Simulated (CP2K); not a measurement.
# IPEA1-xTB run of C4H6F8O3Ru (SMILES [OH2]->[Ru]12(<-[OH2])(<-[OH2])(<-[C](F)(F)=[C]->1(F)F)<-[C](F)(F)=[C]->2(F)F)

What is the vertical ionisation energy of C4H6F8O3Ru at IPEA1-xTB? 

The results are computed with CP2K 2026.2.

3 further runs of the same task are left out: 1 that didn't finish, 2 set aside as unsound or not needed.

## 1. Starting point

C4H6F8O3Ru: 22 atoms, total charge 0, spin state singlet. As SMILES, `[OH2]->[Ru]12(<-[OH2])(<-[OH2])(<-[C](F)(F)=[C]->1(F)F)<-[C](F)(F)=[C]->2(F)F`. Geometry: a GFN2-xTB relaxation, a rough one for these elements and not checked as a minimum. This is one conformer, not always the lowest.

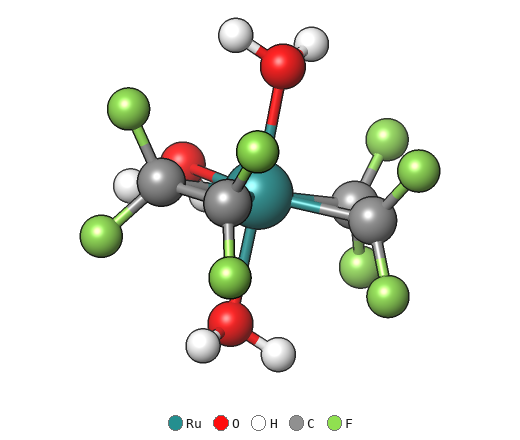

The structure, seen from a chosen angle (ruthenium teal, oxygen red, hydrogen white, carbon grey, fluorine green).

## 2. Energy and forces at IPEA1-xTB

The input, qs.inp:

```
&force_eval
  method QS
  &dft
    &qs
      method XTB
      eps_default 1.0E-10
      &xtb
        gfn_type TBLITE
        &tblite
          method IPEA1
        &end tblite
        check_atomic_charges F
      &end xtb
    &end qs
    # no periodic images
    &poisson
      periodic NONE
      poisson_solver ANALYTIC
    &end poisson
    &scf
      scf_guess ATOMIC
      eps_scf 1.0E-07
      max_scf 150
      added_mos 2
      &diagonalization
        algorithm STANDARD
      &end diagonalization
      &mixing
        method DIRECT_P_MIXING
        alpha 0.4
      &end mixing
      &smear ON
        method FERMI_DIRAC
        electronic_temperature [K] 300
      &end smear
    &end scf
    &print
      &moments
        periodic F
        reference COM
        max_moment 1
      &end moments
      &mo ON
        energies T
        occupation_numbers T
        ndigits 6
        &each
          qs_scf 0
        &end each
        add_last NUMERIC
      &end mo
      &hirshfeld OFF
      &end hirshfeld
    &end print
  &end dft
  &subsys
    &cell
      abc 13.5 13.2 13
      periodic NONE
    &end cell
    &coord
      SCALED T
      Ru   0.50097222   0.50023674   0.50927808
      O    0.51629148   0.34628598   0.43494654
      H    0.46281667   0.30154356   0.45524577
      H    0.57748259   0.31346932   0.45519654
      O    0.48582926   0.65359811   0.57667500
      H    0.42389593   0.68624053   0.55915885
      H    0.53968630   0.69845644   0.55826423
      O    0.49507963   0.57492841   0.34099423
      H    0.44066407   0.54257083   0.30601577
      H    0.55513741   0.55412765   0.30692731
      C    0.61424926   0.46869205   0.60346346
      F    0.63377000   0.36829886   0.61665115
      F    0.62143741   0.51701856   0.69398423
      C    0.64747963   0.51586856   0.51011269
      F    0.70374407   0.45891705   0.44388731
      F    0.68821519   0.61059432   0.51616654
      C    0.39465815   0.44658371   0.60187654
      F    0.37723148   0.49245568   0.69223192
      F    0.39439963   0.34421705   0.61493115
      C    0.35428778   0.48641856   0.50802346
      F    0.29625593   0.57124735   0.51352808
      F    0.31071148   0.41952311   0.44110115
    &end coord
  &end subsys
  &print
    &forces ON
    &end forces
  &end print
&end force_eval

&global
  project_name qs
  run_type ENERGY_FORCE
  print_level MEDIUM
&end global
```

The run is started by

```sh
$ OMP_NUM_THREADS=1 cp2k.psmp qs.inp > qs.out
```

The log of the run:

```text
CP2K| version string:                                       CP2K version 2026.2
[...]
 GLOBAL| Method name                                                        CP2K
[...]
 GLOBAL| Run type                                                   ENERGY_FORCE
[...]
                             - Atoms:                                         22
[...]
                             - Spherical basis functions:                     96
[...]
 Number of electrons:                                                        104
[...]
  *** SCF run converged in    21 steps ***
[...]
  Fermi energy:                                                -0.38601476884004
[...]
 TB_DIPOLE| Moment [Debye]         -0.07103964       1.01802084      -3.76870917
 TB_DIPOLE| Derivative [a.u.]       0.00000000       0.00000000       0.00000000
[...]
 ENERGY| Total FORCE_EVAL ( QS ) energy [hartree]            -73.902525425056879
 FORCES| Atomic forces [hartree/bohr]
 FORCES|   Atom     x               y               z               |f|
 FORCES|      1 -1.31584333E-03  1.59327694E-02 -3.61824091E-02   3.95569376E-02
 FORCES|      2 -2.79113572E-03  2.62509098E-02  1.91312490E-02   3.26022299E-02
 FORCES|      3  9.25383263E-03  2.12290747E-03 -1.83868438E-03   9.67062122E-03
 FORCES|      4 -9.39295533E-03  1.59611334E-04 -1.76839006E-03   9.55930379E-03
 FORCES|      5  2.62039750E-03 -2.61254519E-02 -1.24800414E-02   2.90715867E-02
 FORCES|      6  9.55763218E-03  2.12071541E-04  1.71115723E-03   9.71191878E-03
 FORCES|      7 -9.38593820E-03 -1.70565044E-03  1.85587221E-03   9.71850508E-03
 FORCES|      8  1.00087177E-03 -1.16700842E-02  2.06972877E-02   2.37817226E-02
 FORCES|      9  3.29105474E-03  2.30292123E-03 -3.68552638E-03   5.45138443E-03
 FORCES|     10 -3.64270560E-03  1.62339325E-03 -3.71347317E-03   5.44927451E-03
 FORCES|     11  3.83081277E-02 -1.14026999E-02  1.93358602E-02   4.44005597E-02
 FORCES|     12 -1.09746054E-02  2.70020062E-02 -4.91559461E-03   2.95586429E-02
 FORCES|     13 -8.03500858E-03 -9.25495113E-03 -2.42197493E-02   2.71442764E-02
[...]
```

Wall time 0.38 s (1 thread of Arm Neoverse V1, shared host); peak memory 0.14 GiB.

## 3. The doublet cation

The input, calc.inp:

```
&GLOBAL
   PROJECT calc
   RUN_TYPE ENERGY_FORCE
   PRINT_LEVEL MEDIUM
&END

&FORCE_EVAL
   METHOD QS
   &DFT
      CHARGE 1
      MULTIPLICITY 2
      UKS T
      &QS
         METHOD XTB
         EPS_DEFAULT 1.0E-10
         &XTB
            GFN_TYPE TBLITE
            &TBLITE
               METHOD IPEA1
            &END
            CHECK_ATOMIC_CHARGES F
         &END
      &END
      &POISSON
         PERIODIC NONE
         POISSON_SOLVER ANALYTIC
      &END
      &SCF
         SCF_GUESS ATOMIC
         EPS_SCF 1.0E-07
         MAX_SCF 150
         ADDED_MOS 8
         &DIAGONALIZATION
            ALGORITHM STANDARD
         &END
         &MIXING
            METHOD DIRECT_P_MIXING
            ALPHA 0.4
         &END
         &SMEAR ON
            METHOD FERMI_DIRAC
            ELECTRONIC_TEMPERATURE [K] 300
            FIXED_MAGNETIC_MOMENT 1.0
         &END
      &END
      &PRINT
         &MOMENTS
            PERIODIC F
            REFERENCE COM
            MAX_MOMENT 1
         &END
         &MO ON
            ENERGIES T
            OCCUPATION_NUMBERS T
            NDIGITS 6
            &EACH
               QS_SCF 0
            &END
            ADD_LAST NUMERIC
         &END
         &HIRSHFELD OFF
         &END
      &END
   &END
   &SUBSYS
      &CELL
         ABC [angstrom] 13.5 13.2 13
         PERIODIC NONE
      &END
      &COORD
         SCALED T
         Ru   0.50097222   0.50023674   0.50927808
         O    0.51629148   0.34628598   0.43494654
         H    0.46281667   0.30154356   0.45524577
         H    0.57748259   0.31346932   0.45519654
         O    0.48582926   0.65359811   0.57667500
         H    0.42389593   0.68624053   0.55915885
         H    0.53968630   0.69845644   0.55826423
         O    0.49507963   0.57492841   0.34099423
         H    0.44066407   0.54257083   0.30601577
         H    0.55513741   0.55412765   0.30692731
         C    0.61424926   0.46869205   0.60346346
         F    0.63377000   0.36829886   0.61665115
         F    0.62143741   0.51701856   0.69398423
         C    0.64747963   0.51586856   0.51011269
         F    0.70374407   0.45891705   0.44388731
         F    0.68821519   0.61059432   0.51616654
         C    0.39465815   0.44658371   0.60187654
         F    0.37723148   0.49245568   0.69223192
         F    0.39439963   0.34421705   0.61493115
         C    0.35428778   0.48641856   0.50802346
         F    0.29625593   0.57124735   0.51352808
         F    0.31071148   0.41952311   0.44110115
      &END
   &END
   &PRINT
      &FORCES ON
      &END
   &END
&END
```

The run is started by

```sh
$ OMP_NUM_THREADS=1 cp2k.psmp -i calc.inp > calc.out 2>&1
```

The log of the run:

```text
CP2K| version string:                                       CP2K version 2026.2
[...]
 GLOBAL| Method name                                                        CP2K
[...]
 GLOBAL| Run type                                                   ENERGY_FORCE
[...]
                             - Atoms:                                         22
[...]
                             - Spherical basis functions:                     96
[...]
 Number of electrons:                                                         52
[...]
  *** SCF run converged in    28 steps ***
[...]
  Fermi energy:                                                -0.56515461352890
[...]
 TB_DIPOLE| Moment [Debye]         -0.07631581       1.06868636      -3.94619914
 TB_DIPOLE| Derivative [a.u.]       0.00000000       0.00000000       0.00000000
[...]
 ENERGY| Total FORCE_EVAL ( QS ) energy [hartree]            -73.393226036430519
 FORCES| Atomic forces [hartree/bohr]
 FORCES|   Atom     x               y               z               |f|
 FORCES|      1 -9.48332101E-04  1.27730860E-02 -4.24984530E-02   4.43865922E-02
 FORCES|      2 -3.38238439E-03  3.19913633E-02  2.11723080E-02   3.85117447E-02
 FORCES|      3  8.35373217E-03 -5.64401642E-04 -2.66490576E-03   8.78664402E-03
 FORCES|      4 -7.96721228E-03 -2.28452968E-03 -2.60456829E-03   8.68788371E-03
 FORCES|      5  3.19293018E-03 -3.17488966E-02 -1.29945223E-02   3.44535172E-02
 FORCES|      6  8.12656654E-03  2.73681460E-03  1.53100358E-03   8.71063774E-03
 FORCES|      7 -8.48361717E-03  1.05728654E-03  1.63309041E-03   8.70382671E-03
 FORCES|      8  1.18134476E-03 -1.40193874E-02  2.83004625E-02   3.16046670E-02
 FORCES|      9  2.14797744E-03  2.44434154E-03 -6.21061979E-03   7.01144856E-03
 FORCES|     10 -2.51344948E-03  1.99131142E-03 -6.22347040E-03   7.00102373E-03
 FORCES|     11  1.67186185E-02 -3.09683818E-02  5.69980740E-02   6.69875609E-02
 FORCES|     12 -1.12605394E-02  4.61025218E-02 -9.10626382E-03   4.83235585E-02
 FORCES|     13 -5.49443719E-03 -1.67156407E-02 -4.33115173E-02   4.67492140E-02
[...]
```

Wall time 0.52 s (1 thread of Arm Neoverse V1, shared host); peak memory 0.14 GiB.

## 4. Outcome

At IPEA1-xTB:

```
                                                     quantity          value
                             singlet C4H6F8O3Ru: total energy   -73.90253 Eh
singlet C4H6F8O3Ru: dipole moment (from atomic charges alone)         3.90 D
                              singlet C4H6F8O3Ru: HOMO energy      -11.71 eV
                              singlet C4H6F8O3Ru: LUMO energy       -9.64 eV
                            singlet C4H6F8O3Ru: HOMO–LUMO gap        2.07 eV
                        singlet C4H6F8O3Ru: dispersion energy  -30.21 kJ/mol
                 singlet C4H6F8O3Ru: largest force on an atom     2.283 eV/Å
                                 doublet cation: total energy   -73.39323 Eh
           doublet cation: HOMO energy (highest over α and β)      -16.24 eV
            doublet cation: LUMO energy (lowest over α and β)      -16.08 eV
                            doublet cation: dispersion energy  -30.21 kJ/mol
                     doublet cation: largest force on an atom     4.119 eV/Å
           vertical ionisation energy (to the doublet cation)      13.859 eV
```

In words: The vertical ionisation energy comes to 13.86 eV (1337 kJ/mol). The largest force (singlet C4H6F8O3Ru) is 2.28 eV/Å: the shape isn't a stationary point for this species at this level. No empirical shift is applied, and without it xTB methods put this difference several eV too high. The dipole (singlet C4H6F8O3Ru) comes from point charges on the atoms alone, without atomic dipoles, so it is partial.
